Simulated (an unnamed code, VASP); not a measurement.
**WS2 (2H-WS2 monolayer) in two plane-wave programs**

Aim: how closely do two programs agree when they are given the same cell, functional and k mesh?

Main program and level: unnamed code; plane waves, with VASP 6.6.1 beside it; band structure at PBE with D3(BJ), single point at PBE with D3(BJ) and band structure at PBE with D3(BJ), spin-orbit coupling.

## 1. The starting structure

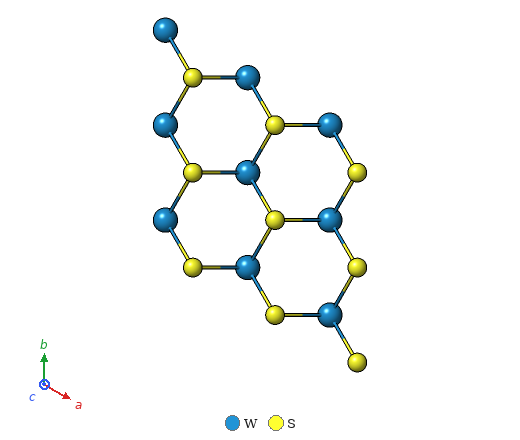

The starting structure, seen from above (tungsten blue, sulfur yellow). 3×3×1 cells are drawn.

The cell holds 3 atoms: 1 W and 2 S. Its edges and angles: a = 3.153 Å, b = 3.153 Å, c = 22.000 Å, α = 90.0°, β = 90.0°, γ = 120.0°. Vacuum lies along c.

## 2. The unnamed code: band structure, PBE with D3(BJ)

The unnamed code runs on its default PAW (the set named soft_2) files.

The same path points are solved in both programs, so levels can be compared one by one.

Input file input.yaml:

```yaml
crystal:
  lattice:
    - [3.1525819104, 0.0, 0.0]
    - [-1.5762909552, 2.7302160219, 0.0]
    - [0.0, 0.0, 22.0]
  atoms:
    - { symbol: W, position: [0.3333333333, 0.6666666667, 0.5] }
    - { symbol: S, position: [0.6666666667, 0.3333333333, 0.4283955868] }
    - { symbol: S, position: [0.6666666667, 0.3333333333, 0.5716044132] }
hamiltonian:
  xc: pbe
  pseudopotentials: { kind: paw }
  dispersion: d3bj
kpoints:
  mp_grid: { grid: [12, 12, 1] }
  band_path:
    path:
      - [0.0, 0.0, 0.0]
      - [0.03846, 0.0, 0.0]
      - [0.07692, 0.0, 0.0]
      - [0.15385, 0.0, 0.0]
      - [0.19231, 0.0, 0.0]
      - [0.26923, 0.0, 0.0]
      - [0.30769, 0.0, 0.0]
      - [0.34615, 0.0, 0.0]
      - [0.42308, 0.0, 0.0]
      - [0.46154, 0.0, 0.0]
      - [0.5, 0.0, 0.0]
      - [0.48718, 0.02564, 0.0]
      - [0.47436, 0.05128, 0.0]
      - [0.44872, 0.10256, 0.0]
      - [0.4359, 0.12821, 0.0]
      - [0.41026, 0.17949, 0.0]
      - [0.39744, 0.20513, 0.0]
      - [0.37179, 0.25641, 0.0]
      - [0.35897, 0.28205, 0.0]
      - [0.34615, 0.30769, 0.0]
      - [0.33333, 0.33333, 0.0]
      - [0.30769, 0.30769, 0.0]
      - [0.25641, 0.25641, 0.0]
      - [0.23077, 0.23077, 0.0]
      - [0.20513, 0.20513, 0.0]
      - [0.15385, 0.15385, 0.0]
      - [0.12821, 0.12821, 0.0]
      - [0.07692, 0.07692, 0.0]
      - [0.05128, 0.05128, 0.0]
      - [0.0, 0.0, 0.0]
    npoints: 1
scf:
  occupations: { method: gaussian, width: 0.03 }
  n_extra_bands: 7
efield:
  axis: 3
  dipole_correction: true
  ramp_width: 0.04
output:
  forces: true
  eigenvalues: true
  write_density: true
  write_potential: true
  elf: true
  volumetric_format: npy
```

Command:

```sh
dft run input.yaml --threads 2 --pin off --max-ram 4608MiB --backend cpu --events-out ev --progress --plain --runs-dir out
```

Numbers of over 12 decimals in the logs are rounded to 6 here.

What it wrote:

```text
scf.n_extra_bands = 7 over 13 filled bands (N_el = 26.0): the run solves 20 bands
Engine: dft, aarch64-unknown-linux-gnu
Pseudopotentials: kind: paw
Pseudopotential: W, paw, valence charge 14, recommended cutoff 420 eV (normal), W.paw
Pseudopotential: S, paw, valence charge 6, recommended cutoff 420 eV (normal), S.paw
Functional definition: PBE
  parameter kappa = 0.804
  parameter beta = 0.066725
  exchange = pbe_x(kappa = kappa, mu = beta*pi^2/3)
  correlation = pbe_c(beta = beta)
Crystal: 3 atoms, lattice volume = 189.359 Å³
Basis set: ecut = 420 eV, 3637 PW (Γ), exchange–correlation on 48×48×300 points (8 copies of the dense FFT grid, shifted against one another)
Bands: 20, of which v1, the nominal top of the filled ones, is band 13 counted from 1 (12 counted from 0)
Symmetry: 6 space group operations
k-points: 19 of 144 (time reversal used)
Non-local potential: W, projectors of the file, l = 0: 3, l = 1: 2, l = 2: 2, l = 3: 1
Non-local potential: S, projectors of the file, l = 0: 2, l = 1: 2, l = 2: 2
PAW form: soft (Blöchl's): semilocal exchange-correlation on the pseudo side does not see the compensation charge
PAW one-centre angular grid: W, 590 points (default); XC on 64 Gauss nodes
PAW one-centre angular grid: S, 110 points (default); XC on 64 Gauss nodes
Initial density: superposition of atomic densities (neutral atoms: chi_scale 0, normalization atom), corrected by the library's trained network
Initial wavefunctions: pseudopotential atomic-orbital guess
Functional: x = pbe(κ = 0.804, μ = 0.219515), c = pbe(β = 0.066725)
SCF iter   1: F=—  HF=-12192.354232 eV  |F-HF|=—  |Δ(HF+E_count)|=         —  Δρ=3.13e-3  dr2=2.37e-2  ethr=1.77e-3  p=0.000 e·Å  D=2.15e-14 V/Å  ΔV_dip=-0.00 eV  dr2_dipole=6.18e-8  V_vac-E_F(+/−)=5.03/5.03 eV  ⟨swp⟩=9.9  Hψ=2792  notcnv=0
efield: sawtooth ramp at fractional position 0.9800 (placed from the atoms, in the widest stretch of the axis that holds none; the zero of the levels goes with the place), width 0.0400; the density the first Hamiltonian is built on has a dipole p = 0.000 e·Å; the dipole correction subtracts the counter field D = 2.15e-14 V/Å, which shifts the + side's vacuum level by -0.00 eV against the − side's; the planar-averaged density in the ramp window peaks in size at 1.5e-5 e/Å³
preconditioner: auto → none  [insulator: Δε(μ)=1.945 eV  Ē_g=10.363 eV  σ=0.030 eV  W_gap=1.00  n_scr=12 (ndim 8)  ℏωp=11.4 eV  f_vac=0.689  D(μ)=0.00/eV (n_scr^D=0)  ε∞_Penn≈2.2]
SCF iter   2: F=—  HF=-12192.366796 eV  |F-HF|=—  |Δ(HF+E_count)|=   1.26e-2  Δρ=3.36e-3  dr2=7.17e-2  ethr=9.11e-5  p=-0.000 e·Å  D=-1.72e-4 V/Å  ΔV_dip=0.00 eV  dr2_dipole=1.51e-6  V_vac-E_F(+/−)=4.58/4.58 eV  ⟨swp⟩=4.5  Hψ=1034  notcnv=0  defer=49
SCF iter   3: F=—  HF=-12192.356900 eV  |F-HF|=—  |Δ(HF+E_count)|=   9.90e-3  Δρ=1.17e-3  dr2=1.91e-3  ethr=9.11e-5  p=0.000 e·Å  D=1.53e-4 V/Å  ΔV_dip=-0.00 eV  dr2_dipole=1.42e-6  V_vac-E_F(+/−)=4.81/4.82 eV  ⟨swp⟩=3.1  Hψ=611  notcnv=0  defer=49
SCF iter   4: F=—  HF=-12192.358816 eV  |F-HF|=—  |Δ(HF+E_count)|=   1.92e-3  Δρ=2.44e-4  dr2=3.78e-4  ethr=7.36e-6  p=-0.001 e·Å  D=-1.19e-3 V/Å  ΔV_dip=0.03 eV  dr2_dipole=8.40e-5  V_vac-E_F(+/−)=4.73/4.70 eV  ⟨swp⟩=2.1  Hψ=543  notcnv=0  defer=49
SCF iter   5: F=—  HF=-12192.358950 eV  |F-HF|=—  |Δ(HF+E_count)|=   1.34e-4  Δρ=2.47e-4  dr2=1.09e-3  ethr=1.45e-6  p=0.002 e·Å  D=2.13e-3 V/Å  ΔV_dip=-0.05 eV  dr2_dipole=2.63e-4  V_vac-E_F(+/−)=4.69/4.73 eV  ⟨swp⟩=2.6  Hψ=519  notcnv=0  defer=49  recentre
SCF iter   6: F=—  HF=-12192.358840 eV  |F-HF|=—  |Δ(HF+E_count)|=   1.09e-4  Δρ=4.65e-5  dr2=2.67e-6  ethr=1.45e-6  p=-0.000 e·Å  D=-6.16e-5 V/Å  ΔV_dip=0.00 eV  dr2_dipole=1.87e-7  V_vac-E_F(+/−)=4.71/4.71 eV  ⟨swp⟩=2.0  Hψ=391  notcnv=0  defer=49
SCF iter   7: F=—  HF=-12192.358784 eV  |F-HF|=—  |Δ(HF+E_count)|=   5.57e-5  Δρ=1.11e-5  dr2=1.86e-7  ethr=1.03e-8  p=-0.000 e·Å  D=-1.01e-5 V/Å  ΔV_dip=0.00 eV  dr2_dipole=8.36e-9  V_vac-E_F(+/−)=4.71/4.71 eV  ⟨swp⟩=3.6  Hψ=787  notcnv=0  defer=49
SCF iter   8: F=-12192.358785 eV  HF=-12192.358785 eV  |F-HF|=7.36e-8  |Δ(HF+E_count)|=   1.60e-7  Δρ=4.44e-6  dr2=2.47e-8  ethr=3.85e-10  p=-0.000 e·Å  D=-3.26e-6 V/Å  ΔV_dip=0.00 eV  dr2_dipole=3.66e-10  V_vac-E_F(+/−)=4.71/4.71 eV  ⟨swp⟩=19.4  Hψ=3530  notcnv=0
SCF 1 converged in 8 iterations: F = -12192.358785 eV  dr2 = 2.47e-8
  greatest PAW one-centre occupation: 1.000 electrons in one spin orbital (limit 2), on the W atom at site 0 (counted from 0), in its partial waves of l = 0
NSCF: frozen V_eff on 30 k-points
efield: sawtooth ramp at fractional position 0.9800 (kept from the solve that this one continues, or follows in the run), width 0.0400; the density the first Hamiltonian is built on has a dipole p = -0.000 e·Å; the dipole correction subtracts the counter field D = -3.26e-6 V/Å, which shifts the + side's vacuum level by +0.00 eV against the − side's; the planar-averaged density in the ramp window peaks in size at 1.6e-6 e/Å³
WARN: The output density's exchange-correlation potential varies sharply where the density is thin. Do not read a vacuum level from v_tot or v_xc, or from such a field of the output density. On a cell that repeats whose density bears no net charge and no dipole along the vacuum's axis use v_es (v_loc + v_h of the components); under efield.dipole_correction with no amplitude use v_es + v_field, which holds any externa [...]
SCF converged after 8 iterations
Free energy (F): -12192.358785 eV
Harris-Foulkes:  -12192.358785 eV  (|F-HF|=7.36e-8)
Internal energy: -12192.358785 eV  (E = F + TS)
E sigma→0 (E₀):  -12192.358785 eV
Fermi energy:    0.004324 eV
Dipole field:    D = -0.000030 V/Å  (p = -0.000031 e·Å, saw-weighted, corrected)
Work function:   Φ+ = 4.7105 eV   Φ− = 4.7098 eV
Levels:          The Fermi level and band energies are counted from a zero that moves with the ramp; work functions are not
--- Per-component energies (eV) ---
  E_band       = -499.539181
  E_kinetic    = 666.750702
  E_local      = -18282.323966  (includes V_loc(G=0)·N_el)
  E_nonlocal   = 57.310101
  E_hartree    = 8804.506740
  E_xc         = -462.285422
  E_vxc        = -415.177455  (∫ρ·V_xc dr)
  E_paw        = -9763.154638  (= ΣΔE_a)
  E_vpaw       = -135.118121  (= ΣTr[D̂ρ^β])
  E_aug_tail   = -0.000062  (compensation charges beyond the density's cutoff)
  E_efield     = 0.000000  (sawtooth field / dipole correction)
  E_vefield    = 0.000000  (∫n·V_field dr)
  E_ewald      = 6787.772763
  E_disp       = -0.935003  (pairwise vdW)
  E_smearing   = -0.000000  (= −TS)
  E_closure    = -0.000000  (closes the sum)
  Σ components = -12192.358785   (vs F -12192.358785, Δ=0.00e0)
--- Forces (eV/Å), atoms counted from 1 ---
  atom   1  W      0.00000000     0.00000000     0.00003025
  atom   2  S      0.00000000     0.00000000    -0.06433486
  atom   3  S      0.00000000    -0.00000000     0.06430734
  max |Σ_I F_I| component: 2.73e-6 eV/Å
--- Band table (eV; the first three rows and the last of 19) ---
  k-point 0: bands = [... 9 lower, -3.1776, -2.5289, -2.5289, -1.1147, 1.9914, 1.9914, 2.1247, 2.1247, ... 3 higher]
  k-point 1: bands = [... 9 lower, -3.5457, -2.7154, -2.3713, -1.1622, 1.8224, 1.8882, 2.0194, 2.2095, ... 3 higher]
  k-point 2: bands = [... 9 lower, -3.3480, -3.1489, -2.3921, -1.4011, 1.3808, 1.7940, 1.8994, 2.7061, ... 3 higher]
  k-point 18: bands = [... 9 lower, -4.8701, -4.2689, -3.4072, -0.9673, 0.9759, 2.3246, 3.1274, 4.7177, ... 3 higher]
```

The job ended after 11 s (2 threads of Arm Neoverse N1, shared host; peak memory 0.39 GiB; 21 s of CPU time).

Reading the cycles: dr2 is the Hartree energy of the density residual (eV), the measure of convergence; HF is the Harris–Foulkes estimate of the energy, which meets the free energy F at convergence.

(Part 1 of 3 ends here.)

[Lines on the potential files, build, host, timing and source positions are cut from VASP's logs without a mark.]

[Logs are printed without paths, hosts, clocks, repeated set-up lines and the standing remarks that a program may print on its own settings, such as how far it seeks lower states.]

[Hosts, paths, dates, database ids (printed as entryN), source tags and the programs' standing remarks are cut or masked in the printed files.]
